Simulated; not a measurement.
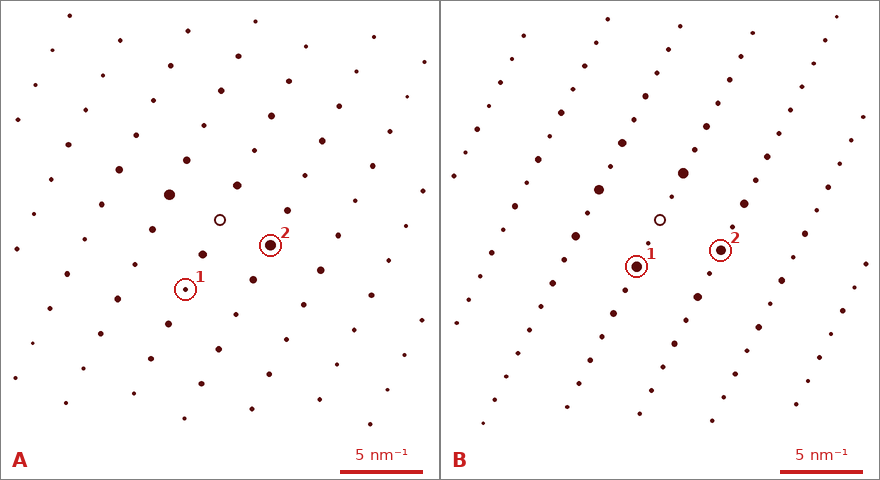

Kinematic electron diffraction patterns (200 kV, B = 0.5 Å², same scale) along [1-10] of the run's own cell, for the start and the end of one relaxation of Si2Bi with DFT PBE, scalar-relativistic, plane waves, PAW. k mesh 16×16×16. The start is a generated model structure, and the relaxation ends in the nearest stationary point of its symmetry, not necessarily the ground state. Spot 1 is -2 -2 2 and spot 2 is 0 0 -1 in both.

Start structure:

```
Si Bi
1.0
    -2.04434    2.04434    4.20698
     2.04434   -2.04434    4.20698
     2.04434    2.04434   -4.20698
Si Bi
2 1
Direct
  0.64442 0.64442 0.00000
  0.35558 0.35558 0.00000
  0.00000 0.00000 0.00000
```

**Which pattern belongs to the start structure, and which to the relaxed one?**

A is the start: its cell gives d(1) = 2.103 Å, d(2) = 2.891 Å and an angle of 90.0°. B is the relaxed structure, with d(1) = 3.124 Å (+48.5 %), d(2) = 2.396 Å (-17.1 %) and 90.0°.

**Name reflections whose intensity changes strongly on relaxation.**

2 2 -2 goes from 4.2 to 100 % of the strongest spot; 1 1 -1 goes from 33 to 2.2 % of the strongest spot; 2 2 -3 goes from 3.5 to 40 % of the strongest spot.

**Summarise the relaxation behind the change.**

The volume changed by +2.0 % to 23.90 Å³ an atom; with the mean shift removed, the atoms moved by up to 1.57 Å relative to the cell; the space group stayed I4/mmm (No. 139); the free energy fell by 360 meV an atom. Relaxed cell: a = 6.692 Å, b = 6.692 Å, c = 6.692 Å, α = 150.67°, β = 150.67°, γ = 41.95°.

The PBE cell relaxation behind this (3 atoms in its input) needed 15 min on one thread of Arm Neoverse V1, with a peak memory of 0.69 GiB. Command: `dft run input.yaml --threads 1 --pin off --max-ram 2560MiB --backend cpu --events-out ev --progress --plain --runs-dir out`. The host was shared, so the time is rough. The program was a development build.
